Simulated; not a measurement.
# Single-point calculation of Ga7Sb7H4

The run: single-point calculation of Ga7Sb7H4 (18 atoms in the cell). Method and program: DFT, PBE, plane waves, PAW, no spin polarisation.

Figures and captions count atoms from 1; the log counts them from 0 in places.

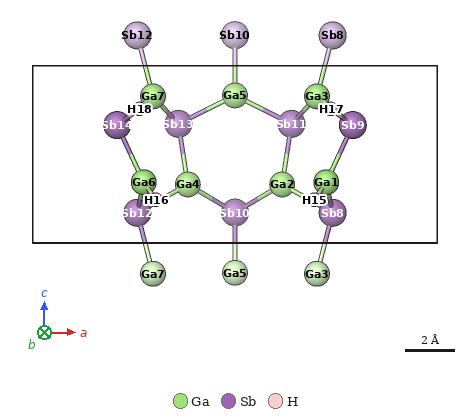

The structure (ball-and-stick view of the cell of the calculation, with the vacuum cut short, along the b axis; neighbours outside the cell are drawn fainter; atoms are numbered from 1 in the order of the input). An atom can appear more than once, as a periodic image.

## Input
```yaml
crystal:
  lattice:
    - [25.0, 0.0, 0.0]
    - [0.0, 10.0, 0.0]
    - [0.0, 0.0, 7.3647360464]
  atoms:
    - { symbol: Ga, position: [0.6516294495, 0.3518820384, 0.3426144047] }
    - { symbol: Ga, position: [0.5783607576, 0.6877073135, 0.3300872558] }
    - { symbol: Ga, position: [0.6362121855, 0.5418561602, 0.8267884521] }
    - { symbol: Ga, position: [0.4216392424, 0.6877073135, 0.3300872558] }
    - { symbol: Ga, position: [0.5, 0.7383207193, 0.8321428056] }
    - { symbol: Ga, position: [0.3483705505, 0.3518820384, 0.3426144047] }
    - { symbol: Ga, position: [0.3637878145, 0.5418561602, 0.8267884521] }
    - { symbol: Sb, position: [0.6621728966, 0.5801877712, 0.1704535515] }
    - { symbol: Sb, position: [0.695675397, 0.3550516037, 0.6648241766] }
    - { symbol: Sb, position: [0.5, 0.8198496236, 0.171640149] }
    - { symbol: Sb, position: [0.5938769736, 0.7540289462, 0.6717399749] }
    - { symbol: Sb, position: [0.3378271034, 0.5801877712, 0.1704535515] }
    - { symbol: Sb, position: [0.4061230264, 0.7540289462, 0.6717399749] }
    - { symbol: Sb, position: [0.304324603, 0.3550516037, 0.6648241766] }
    - { symbol: H, position: [0.63162936, 0.2212793732, 0.2443357156] }
    - { symbol: H, position: [0.36837064, 0.2212793732, 0.2443357156] }
    - { symbol: H, position: [0.6589064054, 0.2251996156, 0.756168674] }
    - { symbol: H, position: [0.3410935946, 0.2251996156, 0.756168674] }
basis:
  ecutwfc: 420
  ecutrho_ratio: 9
kpoints:
  mp_grid: { grid: [1, 1, 5] }
hamiltonian:
  xc: pbe
scf:
  occupations: { method: gaussian, width: 0.05 }
output:
  forces: true
  eigenvalues: true
  stress: true
```

Machine: 4 threads of Arm Neoverse V2, 24 GiB of memory available, shared host.

Command:
```bash
dft run input.yaml --threads 4 --pin off --max-ram 11264MiB --backend cpu --events-out ev --progress --plain --runs-dir out
```

## What the program printed
```
Engine: dft, aarch64-unknown-linux-gnu
Pseudopotentials: kind: paw
Pseudopotential: Ga, paw, valence charge 13, recommended cutoff 420 eV (normal), Ga.paw
Pseudopotential: Sb, paw, valence charge 15, recommended cutoff 420 eV (normal), Sb.paw
Pseudopotential: H, paw, valence charge 1, recommended cutoff 420 eV (normal), H.paw
Functional definition: PBE
  parameter kappa = 0.804
  parameter beta = 0.06672455060314922
  exchange = pbe_x(kappa = kappa, mu = beta*pi^2/3)
  correlation = pbe_c(beta = beta)
Crystal: 18 atoms, lattice volume = 1841.184 Å³
Basis set: ecut = 420 eV, 36031 PW (Γ), exchange–correlation on 512×216×150 points (8 copies of the dense FFT grid, shifted against one another)
Bands: 120, of which v1, the nominal top of the filled ones, is band 100 counted from 1 (99 counted from 0)
Symmetry: 2 space group operations
Space group: Pm (ITA 6), of the structure as read, at distance tolerance 1.2e-4 Å
k-points: 3 of 5 (time reversal used)
Non-local potential: Ga, projectors of the file, l = 0: 2, l = 1: 2, l = 2: 3, l = 3: 1
Non-local potential: Sb, projectors of the file, l = 0: 2, l = 1: 2, l = 2: 2, l = 3: 2
Non-local potential: H, projectors of the file, l = 0: 2, l = 1: 1
PAW form: soft (Blöchl's): semilocal exchange-correlation on the pseudo side does not see the compensation charge
PAW one-centre angular grid: Ga, 590 points (default); XC on 64 Gauss nodes
PAW one-centre angular grid: Sb, 590 points (default); XC on 64 Gauss nodes
PAW one-centre angular grid: H, 110 points (default); XC on 64 Gauss nodes
Initial density: superposition of atomic densities (neutral atoms: chi_scale 0, normalization atom), corrected by the library's trained network
Initial wavefunctions: pseudopotential atomic-orbital guess
Functional: x = pbe(κ = 0.804, μ = 0.2195149727645171), c = pbe(β = 0.06672455060314922)
SCF iter   1: F=—  HF=-71932.281231 eV  |F-HF|=—  |Δ(HF+E_count)|=         —  Δρ=1.37e-3  dr2=7.86e-2  ethr=1.77e-3  ⟨swp⟩=7.0  Hψ=1422  notcnv=0  defer=8
preconditioner: auto → Resta (q_TF=auto, 1.885 Å⁻¹)  ε∞=1.6  [insulator: Δε(μ)=1.468 eV  Ē_g=12.736 eV  σ=0.050 eV  W_gap=1.00  n_scr=206 (ndim 8)  ℏωp=9.9 eV  f_vac=0.681  D(μ)=0.00/eV (n_scr^D=0)  ε∞_Penn≈1.6  vacuum switching on, ρ_ref=1.2e-2 e/Å³]
SCF iter   2: F=—  HF=-71932.275074 eV  |F-HF|=—  |Δ(HF+E_count)|=   6.16e-3  Δρ=7.67e-4  dr2=2.75e-2  ethr=3.93e-5  ⟨swp⟩=2.0  Hψ=721  notcnv=0  defer=44
SCF iter   3: F=—  HF=-71932.276313 eV  |F-HF|=—  |Δ(HF+E_count)|=   1.24e-3  Δρ=4.11e-4  dr2=1.35e-2  ethr=1.38e-5  ⟨swp⟩=3.0  Hψ=698  notcnv=0  defer=32
automatic band count: iteration 3 solves 116 bands in place of 120: the levels show a gap, and the empty bands left out lie too high to hold charge; the band table lists the bands solved (type scf.n_extra_bands for more)
SCF iter   4: F=—  HF=-71932.276334 eV  |F-HF|=—  |Δ(HF+E_count)|=   2.18e-5  Δρ=1.47e-4  dr2=1.02e-3  ethr=6.76e-6  ⟨swp⟩=2.0  Hψ=376  notcnv=0  defer=32
SCF iter   5: F=—  HF=-71932.276534 eV  |F-HF|=—  |Δ(HF+E_count)|=   1.99e-4  Δρ=6.56e-5  dr2=1.06e-4  ethr=5.09e-7  ⟨swp⟩=2.0  Hψ=393  notcnv=0  defer=32
SCF iter   6: F=—  HF=-71932.276601 eV  |F-HF|=—  |Δ(HF+E_count)|=   6.79e-5  Δρ=2.46e-5  dr2=1.69e-5  ethr=5.32e-8  ⟨swp⟩=2.0  Hψ=406  notcnv=0  defer=32
SCF iter   7: F=—  HF=-71932.276495 eV  |F-HF|=—  |Δ(HF+E_count)|=   1.06e-4  Δρ=8.15e-6  dr2=1.35e-6  ethr=8.45e-9  ⟨swp⟩=2.0  Hψ=543  notcnv=0  defer=32
SCF iter   8: F=—  HF=-71932.276497 eV  |F-HF|=—  |Δ(HF+E_count)|=   1.18e-6  Δρ=2.88e-6  dr2=1.53e-7  ethr=6.75e-10  ⟨swp⟩=2.0  Hψ=511  notcnv=0  defer=32
SCF iter   9: F=-71932.276497 eV  HF=-71932.276497 eV  |F-HF|=2.20e-8  |Δ(HF+E_count)|=   2.51e-7  Δρ=8.74e-7  dr2=1.48e-8  ethr=5.00e-11  ⟨swp⟩=14.0  Hψ=1483  notcnv=0
SCF 1 converged in 9 iterations: F = -71932.276497 eV  dr2 = 1.48e-8
  greatest PAW one-centre occupation: 0.996 electrons in one spin orbital (limit 2), on the Sb atom at site 13 (counted from 0), in its partial waves of l = 2
```

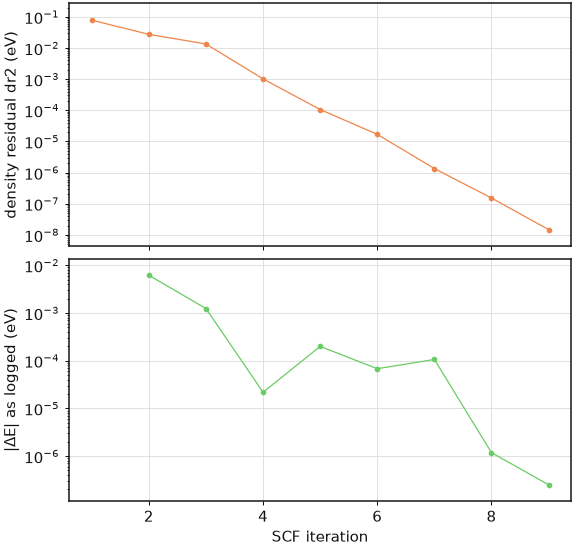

Convergence of the self-consistent field: density residual dr2 and size of the energy change against the SCF iteration. The residual falls at every step.

```
SCF converged after 9 iterations
Free energy (F): -71932.276497 eV
Harris-Foulkes:  -71932.276497 eV  (|F-HF|=2.20e-8)
Internal energy: -71932.276497 eV  (E = F + TS)
E sigma→0 (E₀):  -71932.276497 eV
Fermi energy:    -1.627181 eV
--- Per-component energies (eV) ---
  E_band       = -3652.713070
  E_kinetic    = 2296.612267
  E_local      = -104720.656959  (includes V_loc(G=0)·N_el)
  E_nonlocal   = 5505.853380
  E_hartree    = 50350.711810
  E_xc         = -1477.437581
  E_vxc        = -1109.044745  (∫ρ·V_xc dr)
  E_paw        = -45941.677303  (= ΣΔE_a)
  E_vpaw       = -6326.891180  (= ΣTr[D̂ρ^β])
  E_aug_tail   = -0.000004  (compensation charges beyond the density's cutoff)
  E_ewald      = 22054.317893
  E_smearing   = -0.000000  (= −TS)
  E_closure    = -0.000000  (closes the sum)
  Σ components = -71932.276497   (vs F -71932.276497, Δ=0.00e0)
--- Forces (eV/Å), atoms counted from 1 ---
  atom   1  Ga     0.00016710    -0.00305709    -0.00825732
  atom   2  Ga     0.00354199     0.00340539    -0.00277343
  atom   3  Ga     0.00148747    -0.00037436    -0.00236644
  atom   4  Ga    -0.00354199     0.00340539    -0.00277343
  atom   5  Ga     0.00000000     0.00215172    -0.00078168
  atom   6  Ga    -0.00016710    -0.00305709    -0.00825732
  atom   7  Ga    -0.00148747    -0.00037436    -0.00236644
  atom   8  Sb    -0.00155255    -0.00276738     0.00783153
  atom   9  Sb     0.00013651     0.00503186     0.00484736
  atom  10  Sb     0.00000000    -0.00176103     0.00027956
  atom  11  Sb     0.00061932    -0.00388337     0.00041768
  atom  12  Sb     0.00155255    -0.00276738     0.00783153
  atom  13  Sb    -0.00061932    -0.00388337     0.00041768
  atom  14  Sb    -0.00013651     0.00503186     0.00484736
  atom  15  H     -0.00247061     0.00118636     0.00112428
  atom  16  H      0.00247061     0.00118636     0.00112428
  atom  17  H     -0.00085942     0.00028821    -0.00056863
  atom  18  H      0.00085942     0.00028821    -0.00056863
  max |Σ_I F_I| component: 4.99e-5 eV/Å
--- Stress (GPa, compression-positive) ---
       -0.000567       0.000000       0.000000
        0.000000      -0.034231      -0.004878
        0.000000      -0.004878       0.001651
  P = ⅓ Tr σ = -0.0110 GPa (-0.110 kbar)
--- Band table (eV) ---
  k-point 0: bands = ["-30.2351", "-30.2351", "-30.2105", "-30.2105", "-30.1797", "-30.1781", "-30.1781", "-30.1702", "-30.1598", "-30.1588", "-30.1493", "-30.1490", "-30.1482", "-30.1482", "-30.1447", "-30.1324", "-30.1324", "-30.1303", "-30.1302", "-30.1296", "-30.1264", "-30.1262", "-30.1235", "-30.1206", "-30.1206", "-30.1094", "-30.1091", "-30.1050", "-30.1047", "-30.0935", "-30.0935", "-30.0735", "-30.0735", "-30.0655", "-30.0655", "-16.8326", "-16.8293", "-16.8180", "-16.8139", "-16.8077", "-16.7969", "-16.7935", "-16.7642", "-16.7629", "-16.7582", "-16.7575", "-16.7519", "-16.7503", "-16.7490", "-16.7472", "-16.7451", "-16.7401", "-16.7374", "-16.7373", "-16.6987", "-16.6957", "-16.6931", "-16.6915", "-16.6844", "-16.6774", "-16.6757", "-16.6681", "-16.6663", "-16.6599", "-16.6532", "-16.6505", "-16.6493", "-16.6458", "-16.5990", "-16.5989", "-11.9653", "-11.7410", "-11.3950", "-10.9734", "-10.6244", "-10.5007", "-10.4581", "-8.0596", "-8.0531", "-7.8581", "-7.6001", "-6.9745", "-6.1115", "-5.4926", "-5.4655", "-5.4441", "-4.6028", "-4.5021", "-4.1800", "-4.1030", "-3.8446", "-3.7634", "-3.2048", "-3.1852", "-2.9533", "-2.8569", "-2.6818", "-2.6683", "-2.5717", "-2.3394", "-0.9149", "-0.6419", "-0.6169", "-0.2512", "0.0220", "0.1921", "0.3931", "0.4534", "0.6306", "0.7200", "1.1016", "1.3878", "1.4906", "1.6232", "1.8744", "2.0211"]
  k-point 1: bands = ["-30.2351", "-30.2351", "-30.2105", "-30.2105", "-30.1797", "-30.1781", "-30.1781", "-30.1702", "-30.1597", "-30.1588", "-30.1493", "-30.1490", "-30.1482", "-30.1482", "-30.1447", "-30.1324", "-30.1324", "-30.1303", "-30.1302", "-30.1296", "-30.1264", "-30.1262", "-30.1235", "-30.1206", "-30.1206", "-30.1094", "-30.1091", "-30.1050", "-30.1047", "-30.0935", "-30.0935", "-30.0735", "-30.0735", "-30.0655", "-30.0655", "-16.8308", "-16.8279", "-16.8185", "-16.8152", "-16.8080", "-16.7988", "-16.7945", "-16.7641", "-16.7628", "-16.7580", "-16.7573", "-16.7520", "-16.7504", "-16.7490", "-16.7471", "-16.7445", "-16.7401", "-16.7377", "-16.7373", "-16.6973", "-16.6954", "-16.6930", "-16.6910", "-16.6849", "-16.6795", "-16.6785", "-16.6661", "-16.6647", "-16.6589", "-16.6529", "-16.6501", "-16.6489", "-16.6467", "-16.5994", "-16.5993", "-11.8777", "-11.6656", "-11.3453", "-10.9757", "-10.7729", "-10.6489", "-10.6163", "-7.9914", "-7.9264", "-7.5918", "-7.5453", "-7.1193", "-6.3186", "-5.6158", "-5.3707", "-5.3441", "-4.3666", "-4.3534", "-4.1174", "-3.9974", "-3.7513", "-3.6521", "-3.3229", "-3.2811", "-3.0200", "-2.9095", "-2.7517", "-2.7396", "-2.6404", "-2.6024", "-0.8744", "-0.5247", "-0.4359", "-0.2406", "-0.1202", "0.2684", "0.3193", "0.3520", "0.5091", "0.7130", "0.9248", "1.1904", "1.3824", "1.4803", "1.8430", "1.8458"]
  k-point 2: bands = ["-30.2351", "-30.2351", "-30.2105", "-30.2105", "-30.1797", "-30.1781", "-30.1781", "-30.1703", "-30.1597", "-30.1588", "-30.1493", "-30.1490", "-30.1482", "-30.1482", "-30.1447", "-30.1325", "-30.1325", "-30.1302", "-30.1301", "-30.1296", "-30.1264", "-30.1262", "-30.1236", "-30.1205", "-30.1205", "-30.1094", "-30.1091", "-30.1050", "-30.1047", "-30.0935", "-30.0935", "-30.0735", "-30.0735", "-30.0655", "-30.0655", "-16.8264", "-16.8246", "-16.8214", "-16.8184", "-16.8071", "-16.8028", "-16.7960", "-16.7639", "-16.7626", "-16.7576", "-16.7568", "-16.7523", "-16.7504", "-16.7492", "-16.7470", "-16.7435", "-16.7400", "-16.7385", "-16.7371", "-16.6950", "-16.6949", "-16.6915", "-16.6896", "-16.6855", "-16.6833", "-16.6828", "-16.6637", "-16.6625", "-16.6564", "-16.6530", "-16.6512", "-16.6478", "-16.6473", "-16.6001", "-16.5999", "-11.6271", "-11.4673", "-11.2851", "-11.1303", "-11.0754", "-10.8305", "-10.8178", "-7.9066", "-7.8590", "-7.4006", "-7.2701", "-6.8116", "-6.7568", "-6.0870", "-5.1737", "-5.1679", "-4.1238", "-4.1024", "-3.7290", "-3.6886", "-3.5332", "-3.4874", "-3.4832", "-3.3213", "-3.3089", "-3.1477", "-3.0045", "-2.9939", "-2.8430", "-2.8365", "-0.7357", "-0.4550", "-0.3670", "-0.3148", "-0.2632", "0.0114", "0.1326", "0.5614", "0.7014", "0.7388", "0.8235", "0.9945", "1.2785", "1.2921", "1.4347", "1.6802"]
```

## Results in brief

```json
{"quantity": "outcome", "value": "converged"}
{"quantity": "electrons treated", "value": "200"}
{"quantity": "free energy", "value": "−71932.2765 eV"}
{"quantity": "Fermi energy", "value": "−1.627 eV"}
{"quantity": "gap on the k-point mesh", "value": "1.42 eV"}
{"quantity": "largest force (length of the vector)", "value": "0.009 eV/Å"}
{"quantity": "wall time", "value": "21 s (CPU time 81 s)"}
{"quantity": "peak memory", "value": "4.4 GiB"}
```

## Notes

Settings chosen away from the usual ones: basis.ecutrho_ratio set to 9.
